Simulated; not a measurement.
C2H4Si

Input file:

```
crystal:
  periodic: [false, false, false]
  atoms:
    - {symbol: C, position_ang: [-0.580700, -1.871400, 0.172200]}
    - {symbol: C, position_ang: [-0.218500, -0.726500, 0.062400]}
    - {symbol: Si, position_ang: [0.329800, 1.004300, -0.103800]}
    - {symbol: H, position_ang: [-0.901000, -2.883500, 0.269300]}
    - {symbol: H, position_ang: [-0.094500, 1.528300, -1.425000]}
    - {symbol: H, position_ang: [-0.281700, 1.818100, 0.974900]}
    - {symbol: H, position_ang: [1.807900, 1.062900, 0.004400]}
basis:
  gaussian:
    orbitals: def2-SVP
hamiltonian:
  xc: hf
output: {forces: true, orbitals: {seedname: orbitals}}
accuracy: high
```

Run with:

```sh
dft run job.yaml --threads 1 --pin off --max-ram 2610MiB --events-out events.jsonl --progress --plain --runs-dir runs
```

Geometry: PBE0-D4/def2-TZVP.

Method: isolated molecule in a Gaussian basis; Hartree-Fock.

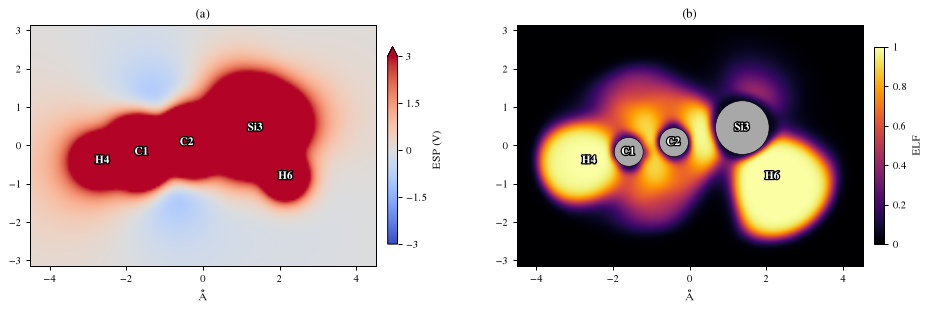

Figure 1. (a) electrostatic potential; (b) ELF on the plane of atoms C2, Si3 and H6. Grey discs cover the atomic cores in the ELF map.

### What does the map show?

The plane passes through C, Si and H nuclei.
C–C (1.21 Å): the ELF peaks at about 0.85 between the atoms; a short, multiple covalent bond.
C–Si (1.82 Å): the ELF peaks at about 1 between the atoms; a shared electron pair.
C–H (1.07 Å): the ELF climbs to about 1 towards the hydrogen, as it does in any bond to H (an ordinary covalent bond to hydrogen).
Si–H (1.48 Å): the ELF climbs to about 1 towards the hydrogen.
In this plane, outside the dense part of the molecule, the potential is most negative (−0.9 V) near C2.

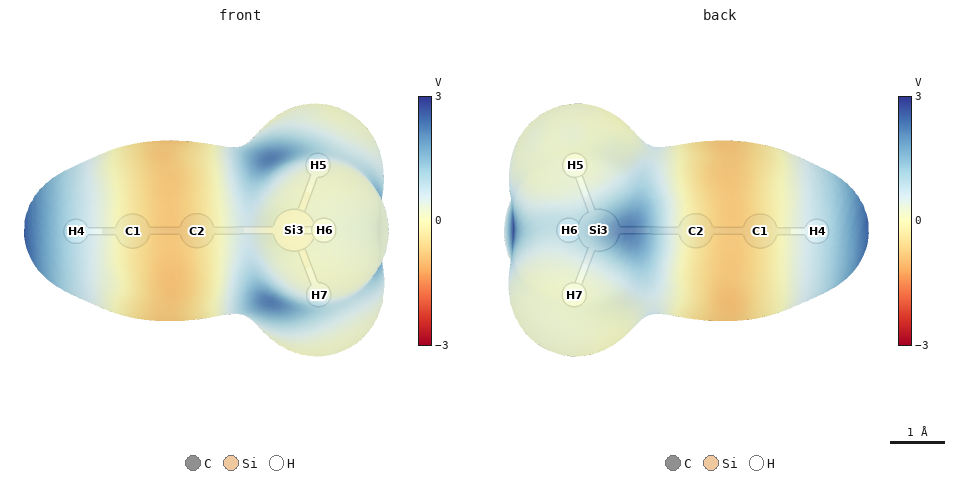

Figure 2. The electrostatic potential painted on the density surface at 0.004 e/bohr³, seen from the front and from behind; red is negative and blue positive.

### Describe the electrostatic potential map.

The most negative region (about −0.9 V, or −21 kcal/mol for a unit charge) lies over C1 and C2, the most positive (about +2.6 V, or +60 kcal/mol for a unit charge) over Si3 and H4.

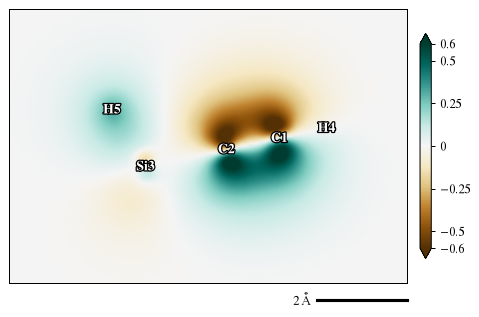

Figure 3. The HOMO on the plane of atoms C2, Si3 and H5 (values in Å⁻³ᐟ²; the overall sign is arbitrary).

### What is the character of this orbital?

By Hirshfeld shares it lies mainly on C1 (about 45 %) and C2 (about 40 %); π-bonding across C1–C2. It is one of a degenerate set, so its orientation is arbitrary. Its energy is −11.04 eV.

Time and hardware: the run behind this (7 atoms in its input) needed 1.3 s on one thread of Arm Neoverse V2. The host was shared with other jobs. The program was a development build.
